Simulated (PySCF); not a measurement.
## Run report: C₃HF₅O, spin–spin coupling calculation

- system: C₃HF₅O, SMILES O=CC(F)(F)C(F)(F)F
- method: revPBE/6-31++G** indirect spin-spin coupling, non-relativistic, gas phase (PySCF 2.14.0)

The geometry comes from this level: GFN2-xTB. It belongs to a series of runs on one base structure; here: revPBE/6-31++G**; grid level 4.

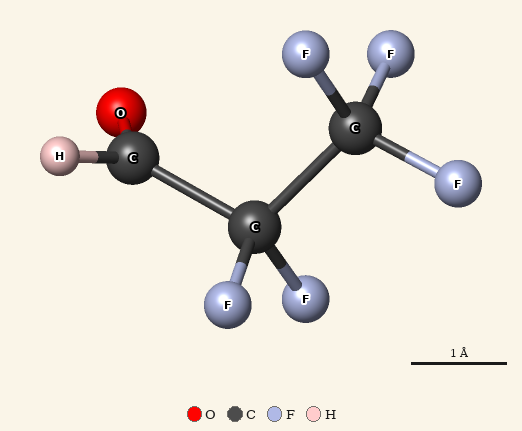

Fig. 1: The structure (ball-and-stick view, seen at a tilt). Bond lengths as drawn: C–C 1.55 to 1.56 Å, C–F 1.33 to 1.35 Å, C–H 1.10 Å and C–O 1.18 Å.

**Input file**
```
{"job": {"kind": "j", "xc": "revPBE", "basis": "6-31++G**", "grid": 4}, "charge": 0, "multiplicity": 1}
O      2.206779    -0.501360    -0.069781
C      1.348075     0.015285     0.562402
C      0.073151     0.623644    -0.072748
F      0.341304     1.269293    -1.223069
F     -0.484253     1.520777     0.770171
C     -0.970218    -0.497708    -0.357237
F     -2.113678    -0.009984    -0.816635
F     -1.231492    -1.167898     0.768992
F     -0.500057    -1.366328    -1.244868
H      1.339271     0.118933     1.660245
```

The first line tells a small driver script what to run in PySCF; the rest is the geometry in Å.

Run on 1 CPU thread, shared host.

Launched with:
```bash
OMP_NUM_THREADS=1 python <driver script> task.json out
```

**What the program printed**
```
coarse grid: 10400 points
cycle   1  E = -688.8761498186  dE =  1.631e+00  |g| = 1.221e+00  |ddm| = 3.527e+00
cycle   2  E = -687.1155123061  dE =  1.761e+00  |g| = 3.280e+00  |ddm| = 4.343e+00
cycle   3  E = -689.1133305037  dE = -1.998e+00  |g| = 4.164e-01  |ddm| = 3.681e+00
cycle   4  E = -689.1359269119  dE = -2.260e-02  |g| = 2.448e-01  |ddm| = 5.462e-01
cycle   5  E = -689.1468476026  dE = -1.092e-02  |g| = 3.809e-02  |ddm| = 2.336e-01
cycle   6  E = -689.1471466662  dE = -2.991e-04  |g| = 1.339e-02  |ddm| = 5.304e-02
cycle   7  E = -689.1471793462  dE = -3.268e-05  |g| = 4.159e-03  |ddm| = 1.193e-02
cycle   8  E = -689.1471822221  dE = -2.876e-06  |g| = 1.239e-03  |ddm| = 3.506e-03
final grid: 273976 points
cycle   9  E = -689.1393562289  dE = -2.392e-06  |g| = 2.116e-02  |ddm| = 6.565e-02
cycle  10  E = -689.1387427069  dE =  6.135e-04  |g| = 5.999e-02  |ddm| = 6.353e-02
cycle  11  E = -689.1394350237  dE = -6.923e-04  |g| = 5.630e-03  |ddm| = 5.109e-02
cycle  12  E = -689.1394410062  dE = -5.983e-06  |g| = 6.131e-04  |ddm| = 5.125e-03
cycle  13  E = -689.1394410694  dE = -6.316e-08  |g| = 1.986e-04  |ddm| = 8.290e-04
cycle  14  E = -689.1394410769  dE = -7.476e-09  |g| = 5.669e-05  |ddm| = 1.997e-04
cycle  15  E = -689.1394410774  dE = -5.009e-10  |g| = 1.595e-05  |ddm| = 5.948e-05
```

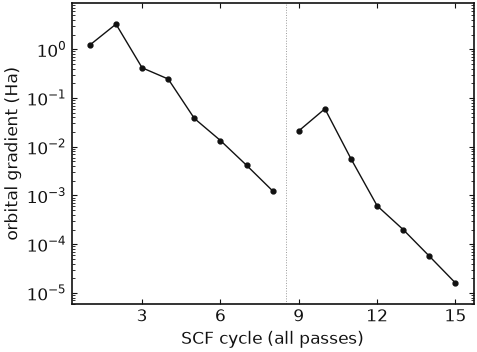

Fig. 2: Convergence of the self-consistent field: orbital gradient against the SCF cycle. The dotted line marks the change from a coarse to the final integration grid. The first 8 cycles use a coarse grid, the final grid takes over at cycle 9, and the field converges after 15 cycles in all.

```
converged SCF energy = -689.1394410774

Indirect spin-spin couplings (Hz)
  i      j    bonds     total        FC       PSO       DSO        SD
  0 O    3 F    3      5.594    -1.115     6.086    -0.016     0.639
  0 O    4 F    3     -2.259     1.214    -2.490     0.203    -1.185
  0 O    6 F    4      1.516    -0.642     1.214     0.181     0.762
  0 O    8 F    4     -0.338    -1.663     1.639    -0.089    -0.225
  0 O    9 H    2     -0.429    -3.837     3.043     0.366         -
  1 C    3 F    2     12.676    16.403    -4.701     0.190     0.784
  1 C    4 F    2     32.725    32.385    -0.976     0.263     1.053
  1 C    6 F    3      0.194     1.483    -0.382    -0.263    -0.644
  1 C    7 F    3     -2.216    -1.800    -0.892     0.316     0.160
  1 C    8 F    3     -0.939    -1.292    -0.061     0.184     0.229
  1 C    9 H    1    197.289   197.235    -1.237     1.291         -
  2 C    3 F    1   -280.581  -273.212   -16.637     1.517     7.750
  2 C    4 F    1   -275.466  -270.050   -15.184     1.497     8.272
  2 C    6 F    2     25.856    22.410     0.894     0.327     2.225
  2 C    7 F    2     38.051    38.230    -0.961     0.404     0.378
  2 C    8 F    2     32.493    32.753    -1.152     0.395     0.496
  2 C    9 H    2     29.097    28.900    -0.123     0.320         -
  3 F    4 F    2    222.627    70.463    82.650     0.114    69.400
  3 F    5 C    2     27.371    28.312    -2.156     0.473     0.742
  3 F    6 F    3    -15.657    -2.557   -13.825     0.370     0.355
  3 F    7 F    3     20.636    -2.740     6.506    -1.422    18.291
  3 F    8 F    3    -14.324    -0.384   -13.324     0.487    -1.103
  3 F    9 H    3      6.066     8.135    -0.362    -1.530    -0.177
  4 F    5 C    2     27.852    28.799    -2.197     0.468     0.782
  4 F    6 F    3    -14.269    -2.433   -14.142     0.478     1.829
  4 F    7 F    3     -8.377     0.165    -6.713     0.388    -2.217
  4 F    8 F    3     23.610    -2.809     9.354    -1.435    18.501
  4 F    9 H    3     -1.136    -1.221    -0.304     0.962    -0.573
  5 C    6 F    1   -302.862  -274.827   -33.809     1.693     4.080
  5 C    7 F    1   -286.517  -264.867   -28.851     1.688     5.513
  5 C    8 F    1   -294.451  -268.522   -32.268     1.698     4.641
  5 C    9 H    3      1.030     0.952    -0.007     0.084         -
  6 F    7 F    2     66.418    58.152   -32.652     0.062    40.856
  6 F    8 F    2     45.894    52.189   -43.760     0.049    37.417
  6 F    9 H    4      4.412     5.143     0.628    -1.307    -0.053
  7 F    8 F    2     76.640    56.628   -20.942     0.094    40.860
  7 F    9 H    4      2.276     2.488    -0.941     0.755    -0.026
  8 F    9 H    4     -1.219    -0.832     0.763    -0.978    -0.172
```

**Summary**

```tsv
quantity	value
outcome	converged
total energy	−689.139441 hartree
HOMO	−7.10 eV
LUMO	−3.49 eV
dipole moment	1.58 D
wall time	41 s
peak memory	0.61 GiB
```

Settings chosen away from the usual ones: revPBE/6-31++G**; grid level 4.

Hardware used: one thread of Arm Neoverse V1. The machine was shared with other jobs.
